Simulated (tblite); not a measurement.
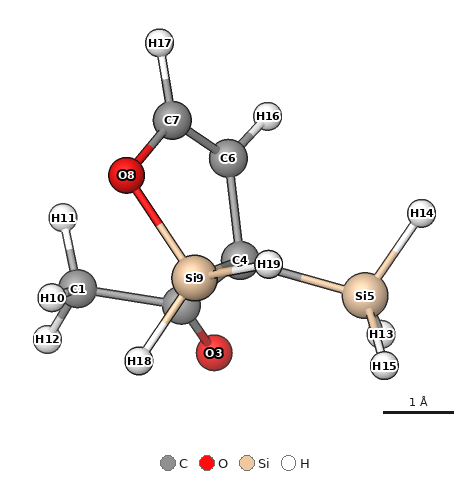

*The starting structure (ball-and-stick view, seen at a tilt; atoms are numbered from 1 in the order of the input).*

## Run report: C₅H₁₀O₂Si₂, geometry relaxation

System: C₅H₁₀O₂Si₂.
Method: GFN2-xTB geometry optimisation, gas phase (tblite 0.8.0).

It belongs to a series of runs on one base structure; here: H on C replaced by COCH3.

**Input file**
```
{"job": {"kind": "relax", "xc": "GFN2-xTB", "basis": "xTB"}, "charge": 0, "multiplicity": 1}
C      2.134600    -0.207300    -0.540300
C      0.879700    -1.024300    -0.342200
O      0.916400    -2.258600    -0.460200
C     -0.355800    -0.290200     0.025100
Si    -1.838900    -1.421900     0.093400
C     -0.143300     0.424200     1.299900
C      0.149700     1.669700     1.247500
O      0.249500     2.278600     0.026500
Si    -0.651200     1.197700    -1.045300
H      1.938400     0.683100    -1.155900
H      2.543200     0.047400     0.469500
H      2.858400    -0.925800    -1.001600
H     -1.389300    -2.800500     0.186100
H     -2.658900    -0.994300     1.223600
H     -2.613700    -1.221400    -1.132500
H     -0.233300    -0.128500     2.279300
H      0.327500     2.279900     2.177900
H     -0.067200     1.113100    -2.362900
H     -2.055400     1.588400    -0.995200
```

The first line tells a small driver script what to run in tblite; the rest is the geometry in Å.

Machine: 1 CPU thread, shared host.

Command:
```bash
OMP_NUM_THREADS=1 python <driver script> task.json out
```

**Output**
```
step      E/eV     max force
  0    -745.16725    3.915
  1    -745.37744    3.130
  2    -745.54676    0.968
  3    -745.58896    1.400
  4    -745.62167    0.548
  5    -745.65354    0.507
  6    -745.68712    0.527
  7    -745.70238    0.398
  8    -745.72137    0.304
  9    -745.73748    0.347
 10    -745.75422    0.311
 11    -745.76925    0.336
 12    -745.78403    0.348
 13    -745.79738    0.306
 14    -745.81020    0.284
 15    -745.82346    0.281
 16    -745.83798    0.379
 17    -745.85264    0.413
 18    -745.86488    0.307
 19    -745.87435    0.195
 20    -745.88340    0.260
 21    -745.89595    0.422
 22    -745.91458    0.582
 23    -745.93758    0.611
 24    -745.95970    0.342
 25    -745.97730    0.285
 26    -745.99052    0.506
 27    -745.99789    0.402
 28    -746.01124    0.250
 29    -746.02169    0.226
 30    -746.03115    0.190
 31    -746.03898    0.254
 32    -746.04696    0.236
 33    -746.05477    0.231
 34    -746.06254    0.228
 35    -746.06955    0.196
 36    -746.07467    0.193
 37    -746.07812    0.150
 38    -746.08125    0.147
 39    -746.08456    0.184
 40    -746.08792    0.153
 41    -746.09095    0.162
 42    -746.09385    0.130
 43    -746.09680    0.127
 44    -746.09931    0.200
 45    -746.10084    0.094
 46    -746.10182    0.094
 47    -746.10284    0.082
 48    -746.10385    0.089
 49    -746.10469    0.070
 50    -746.10522    0.057
 51    -746.10562    0.050
 52    -746.10606    0.057
 53    -746.10663    0.072
 54    -746.10736    0.085
 55    -746.10820    0.087
 56    -746.10898    0.071
 57    -746.10956    0.055
 58    -746.10994    0.041
 59    -746.11021    0.031
 60    -746.11046    0.049
 61    -746.11071    0.050
 62    -746.11095    0.034
 63    -746.11118    0.033
 64    -746.11141    0.034
 65    -746.11162    0.043
 66    -746.11182    0.032
 67    -746.11201    0.033
 68    -746.11221    0.032
 69    -746.11241    0.037
 70    -746.11258    0.035
 71    -746.11270    0.026
 72    -746.11281    0.028
 73    -746.11293    0.027
 74    -746.11307    0.032
 75    -746.11324    0.029
 76    -746.11343    0.033
 77    -746.11363    0.049
 78    -746.11388    0.055
 79    -746.11418    0.044
 80    -746.11446    0.041
 81    -746.11466    0.033
 82    -746.11481    0.034
 83    -746.11496    0.038
 84    -746.11515    0.033
 85    -746.11537    0.034
 86    -746.11554    0.026
 87    -746.11567    0.027
 88    -746.11576    0.022
 89    -746.11586    0.027
 90    -746.11596    0.029
 91    -746.11607    0.023
 92    -746.11619    0.026
 93    -746.11632    0.030
 94    -746.11646    0.029
 95    -746.11662    0.029
 96    -746.11676    0.025
 97    -746.11687    0.030
 98    -746.11697    0.023
 99    -746.11705    0.022
100    -746.11715    0.019
101    -746.11727    0.025
102    -746.11742    0.029
103    -746.11757    0.024
104    -746.11767    0.022
105    -746.11774    0.018
106    -746.11781    0.021
107    -746.11792    0.027
108    -746.11806    0.026
109    -746.11817    0.036
110    -746.11824    0.018
111    -746.11830    0.016
112    -746.11835    0.016
113    -746.11841    0.018
114    -746.11849    0.019
115    -746.11856    0.013
116    -746.11861    0.015
117    -746.11864    0.016
118    -746.11871    0.021
119    -746.11881    0.020
120    -746.11891    0.021
121    -746.11898    0.021
122    -746.11905    0.017
123    -746.11911    0.018
124    -746.11917    0.018
125    -746.11922    0.018
126    -746.11928    0.022
127    -746.11935    0.027
128    -746.11944    0.025
129    -746.11952    0.018
130    -746.11958    0.031
131    -746.11955    0.035
132    -746.11966    0.020
133    -746.11972    0.020
134    -746.12018    0.033
135    -746.12035    0.034
136    -746.12053    0.026
137    -746.12058    0.024
138    -746.12067    0.014
139    -746.12070    0.011
140    -746.12072    0.008
```

**Trajectory as extended XYZ (Å, eV, eV/Å), 6 of the 141 frames kept, from step=0 to step=140**
```
19
Properties=species:S:1:pos:R:3:forces:R:3 step=0 energy=-745.16725
C     2.1346   -0.2073   -0.5403    0.5940  -0.9230   0.2980
C     0.8797   -1.0243   -0.3422    0.4280  -2.0060  -0.1240
O     0.9164   -2.2586   -0.4602   -0.1700   2.0900   0.0660
C    -0.3558   -0.2902    0.0251    0.1940  -0.5610  -0.1170
Si   -1.8389   -1.4219    0.0934   -0.5390  -0.8630  -0.0090
C    -0.1433    0.4242    1.2999   -0.5250  -3.1260   2.2970
C     0.1497    1.6697    1.2475    0.9390   3.1560   1.1800
O     0.2495    2.2786    0.0265   -1.2760  -0.9140  -0.9400
Si   -0.6512    1.1977   -1.0453    0.7240   2.0190   0.2200
H     1.9384    0.6831   -1.1559    0.4190  -0.4370   0.4300
H     2.5432    0.0474    0.4695   -0.3840   0.1020  -0.8710
H     2.8584   -0.9258   -1.0016   -0.3400   0.9010   0.1450
H    -1.3893   -2.8005    0.1861   -0.1830  -0.0270   0.1280
H    -2.6589   -0.9943    1.2236   -0.0710  -0.0210   0.0900
H    -2.6137   -1.2214   -1.1325   -0.0560  -0.0310  -0.0820
H    -0.2333   -0.1285    2.2793    0.2020   0.6170  -1.1790
H     0.3275    2.2799    2.1779   -0.0740  -0.3030  -1.3410
H    -0.0672    1.1131   -2.3629    0.1220   0.2070  -0.1400
H    -2.0554    1.5884   -0.9952   -0.0050   0.1200  -0.0510
19
Properties=species:S:1:pos:R:3:forces:R:3 step=28 energy=-746.01124
C     2.1190   -0.3849   -0.4402    0.0760  -0.0020   0.0660
C     0.7481   -1.0021   -0.5331    0.0940  -0.0420  -0.0700
O     0.5413   -2.0667   -1.0769   -0.0460  -0.0710  -0.1640
C    -0.3689   -0.2336    0.0611    0.2450   0.0430  -0.0260
Si   -1.8204   -1.4871    0.1763    0.1330   0.0820   0.0000
C     0.0563    0.4423    1.3254   -0.0790  -0.1590   0.0370
C     0.0748    1.7633    1.2999    0.0290   0.0600   0.0500
O    -0.3065    2.3912    0.1395   -0.0060  -0.1720   0.0020
Si   -0.7009    1.3126   -1.0456   -0.0810   0.1000  -0.1070
H     2.1519    0.5397   -1.0121   -0.0190  -0.0130  -0.0900
H     2.3136   -0.1173    0.5938    0.1090  -0.0420   0.1110
H     2.8897   -1.0604   -0.8005   -0.0470  -0.0640  -0.0460
H    -1.4024   -2.8252    0.5495    0.1150  -0.0710   0.0930
H    -2.6927   -0.9695    1.2308   -0.1270   0.0700   0.0080
H    -2.4555   -1.4954   -1.1334   -0.1050  -0.0160  -0.0630
H     0.3653   -0.1575    2.1675   -0.0940   0.1440   0.0280
H     0.3874    2.4214    2.0927   -0.0840   0.0950  -0.0070
H     0.1958    1.5394   -2.1848   -0.0640  -0.0460   0.1510
H    -2.1056    1.3992   -1.4176   -0.0470   0.1030   0.0290
19
Properties=species:S:1:pos:R:3:forces:R:3 step=56 energy=-746.10898
C     2.1833   -0.5274   -0.4483   -0.0080  -0.0150   0.0200
C     0.7547   -0.9646   -0.6328   -0.0280   0.0530   0.0040
O     0.4436   -1.9063   -1.3377    0.0130  -0.0630  -0.0050
C    -0.3058   -0.1872    0.0404   -0.0430   0.0420  -0.0370
Si   -1.7395   -1.4595    0.1954    0.0100   0.0370  -0.0020
C     0.0659    0.4826    1.3202    0.0380   0.0360  -0.0110
C    -0.0351    1.8026    1.3319   -0.0400  -0.0300   0.0230
O    -0.4448    2.4214    0.1790   -0.0100  -0.0200  -0.0010
Si   -0.7624    1.3554   -1.0339    0.0290  -0.0490   0.0000
H     2.3352    0.4186   -0.9676   -0.0040  -0.0170   0.0030
H     2.3918   -0.3657    0.6064    0.0100   0.0010   0.0200
H     2.8622   -1.2751   -0.8506    0.0010   0.0120  -0.0360
H    -1.2026   -2.6856    0.7732    0.0210  -0.0180  -0.0010
H    -2.6965   -0.8633    1.1373   -0.0230  -0.0010  -0.0170
H    -2.3740   -1.6741   -1.0976   -0.0050   0.0020   0.0030
H     0.3659   -0.0973    2.1752    0.0170   0.0170   0.0300
H     0.1502    2.4774    2.1506    0.0160  -0.0040   0.0090
H     0.1623    1.6050   -2.1335    0.0230   0.0170  -0.0190
H    -2.1640    1.4524   -1.4150   -0.0160   0.0000   0.0180
19
Properties=species:S:1:pos:R:3:forces:R:3 step=84 energy=-746.11515
C     2.1911   -0.5481   -0.4678    0.0040  -0.0010   0.0030
C     0.7572   -0.9800   -0.6100   -0.0060  -0.0320   0.0060
O     0.4349   -1.9643   -1.2515    0.0030   0.0000  -0.0200
C    -0.2924   -0.1753    0.0423   -0.0120   0.0070  -0.0040
Si   -1.7344   -1.4428    0.1869   -0.0130   0.0060   0.0140
C     0.0884    0.4995    1.3170    0.0030   0.0050   0.0080
C    -0.0679    1.8134    1.3430   -0.0060   0.0010  -0.0050
O    -0.5223    2.4222    0.2018    0.0120  -0.0080  -0.0210
Si   -0.7677    1.3573   -1.0299   -0.0080   0.0110  -0.0240
H     2.3166    0.4469   -0.8906   -0.0050   0.0180  -0.0020
H     2.4611   -0.4979    0.5849   -0.0150  -0.0020   0.0190
H     2.8461   -1.2497   -0.9782    0.0060   0.0030  -0.0230
H    -1.2104   -2.6508    0.8134   -0.0050  -0.0020   0.0010
H    -2.7341   -0.8268    1.0723    0.0170  -0.0010  -0.0080
H    -2.3335   -1.6793   -1.1200    0.0090  -0.0040   0.0150
H     0.4321   -0.0698    2.1631   -0.0010  -0.0040   0.0080
H     0.1133    2.4886    2.1624   -0.0050  -0.0010   0.0030
H     0.1772    1.6384   -2.1095   -0.0080   0.0080   0.0210
H    -2.1650    1.4278   -1.4369    0.0300  -0.0060   0.0100
19
Properties=species:S:1:pos:R:3:forces:R:3 step=112 energy=-746.11835
C     2.1908   -0.5426   -0.4779   -0.0020  -0.0010   0.0020
C     0.7607   -0.9906   -0.6183   -0.0010  -0.0010   0.0010
O     0.4467   -1.9797   -1.2550   -0.0070   0.0110   0.0060
C    -0.2883   -0.1824    0.0331    0.0020  -0.0030  -0.0020
Si   -1.7431   -1.4282    0.2122    0.0020  -0.0110   0.0010
C     0.0885    0.4942    1.3088    0.0110  -0.0070  -0.0040
C    -0.0857    1.8056    1.3375    0.0010   0.0140  -0.0020
O    -0.5369    2.4124    0.1940   -0.0040  -0.0010  -0.0080
Si   -0.7498    1.3502   -1.0456    0.0030   0.0030  -0.0090
H     2.2823    0.5089   -0.7420   -0.0060   0.0090   0.0040
H     2.5021   -0.6538    0.5595   -0.0060  -0.0080   0.0120
H     2.8368   -1.1445   -1.1122    0.0070  -0.0040  -0.0050
H    -1.2320   -2.6179    0.8851    0.0010   0.0020  -0.0090
H    -2.7403   -0.7706    1.0672    0.0000  -0.0010   0.0080
H    -2.3359   -1.7149   -1.0864    0.0040  -0.0020  -0.0060
H     0.4337   -0.0723    2.1561    0.0010  -0.0040  -0.0020
H     0.0801    2.4799    2.1606    0.0020   0.0060   0.0040
H     0.2162    1.6584   -2.0981   -0.0030  -0.0090   0.0030
H    -2.1358    1.3971   -1.4862   -0.0060   0.0090   0.0060
19
Properties=species:S:1:pos:R:3:forces:R:3 step=140 energy=-746.12072
C     2.1816   -0.5432   -0.4405    0.0000   0.0010   0.0020
C     0.7517   -0.9760   -0.6224    0.0010  -0.0030   0.0020
O     0.4422   -1.9464   -1.2892    0.0010   0.0000  -0.0010
C    -0.3020   -0.1788    0.0347    0.0010   0.0030  -0.0070
Si   -1.7398   -1.4432    0.2134    0.0030   0.0020  -0.0040
C     0.0851    0.5088    1.3015   -0.0010   0.0030  -0.0050
C    -0.0584    1.8245    1.3082   -0.0010   0.0010   0.0000
O    -0.5000    2.4229    0.1564   -0.0030  -0.0050  -0.0020
Si   -0.7617    1.3448   -1.0604    0.0010  -0.0050   0.0000
H     2.2705    0.5338   -0.5650    0.0040   0.0010   0.0010
H     2.4971   -0.7914    0.5725   -0.0010   0.0000  -0.0040
H     2.8253   -1.0610   -1.1475    0.0020   0.0000   0.0020
H    -1.2009   -2.6435    0.8443   -0.0030   0.0010   0.0000
H    -2.7284   -0.8201    1.1035    0.0020   0.0020   0.0010
H    -2.3478   -1.7076   -1.0830   -0.0040  -0.0010  -0.0010
H     0.4229   -0.0518    2.1558   -0.0030   0.0040  -0.0040
H     0.1255    2.5093    2.1191    0.0030  -0.0010   0.0010
H     0.1848    1.6127   -2.1401   -0.0010  -0.0010   0.0080
H    -2.1573    1.4154   -1.4687    0.0000  -0.0020   0.0080
```

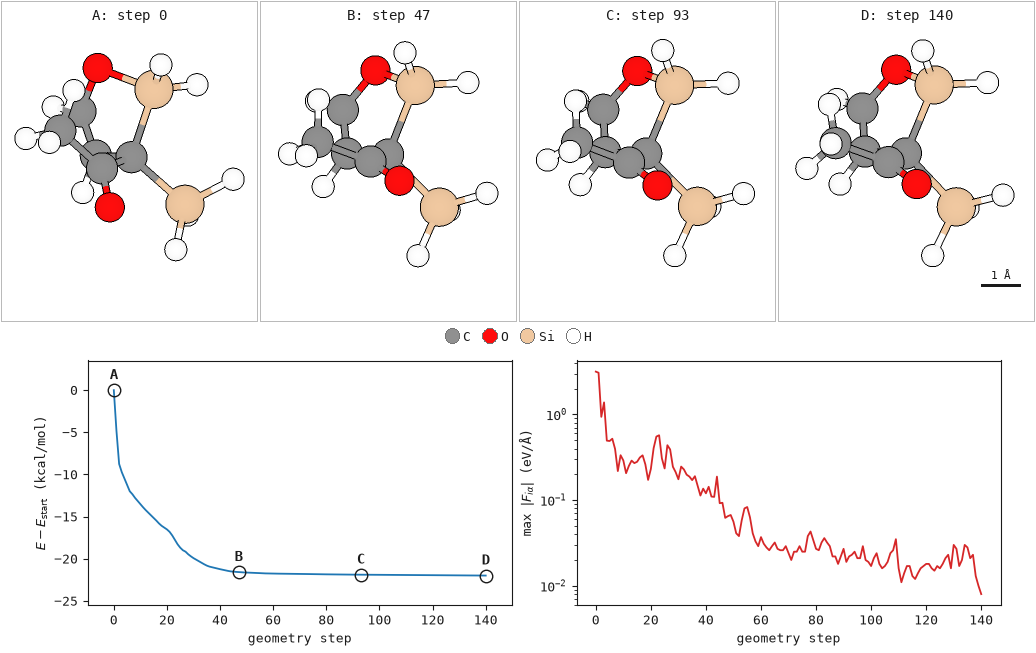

*Frames of the relaxation (ball-and-stick view, seen at a tilt) above the curves, on which the letters mark them (steps are counted from 0).*

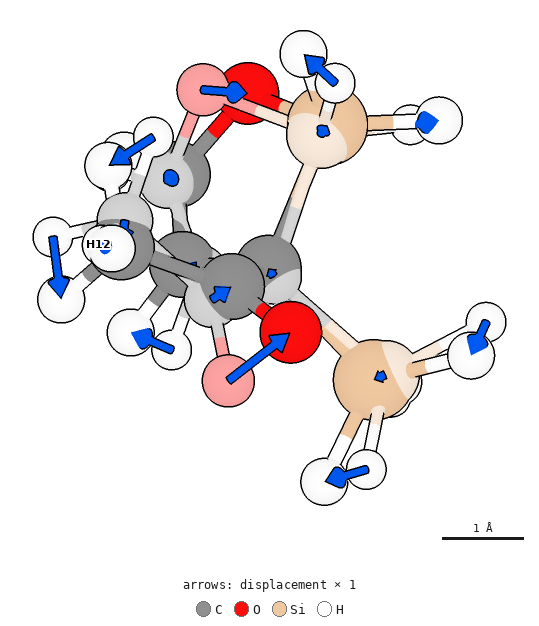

*Start (faint) and end (solid) with the displacements as blue arrows, at true length (ball-and-stick view, seen at a tilt). The two geometries are laid on each other by the best rigid fit.*

Over 140 geometry steps the energy falls by 22.0 kcal/mol. The largest force component goes from 3.2 to 0.008 eV/Å. The atom that moves furthest after the best rigid fit is O3 (1.01 Å). Largest moves by element: O 1.01 Å, H 0.84 Å, C 0.35 Å, Si 0.19 Å. Distances before and after: O8–Si9 1.769 → 1.647 Å, C4–Si9 1.857 → 1.932 Å, C4–Si5 1.867 → 1.923 Å, C6–H16 1.128 → 1.076 Å. Among the angles that change: C7–O8–Si9 103.4° → 112.7°, C2–C4–Si5 111.8° → 102.7°, C2–C4–C6 109.5° → 116.2°. (Atoms are counted from 1 in the order of the input.)

**Results in brief**

| quantity | value |
| --- | --- |
| outcome | converged |
| total energy | −746.1207 eV |
| wall time | 2.3 s |
| peak memory | 0.18 GiB |

Hardware used: one thread of Arm Neoverse N1. The machine was shared with other jobs.
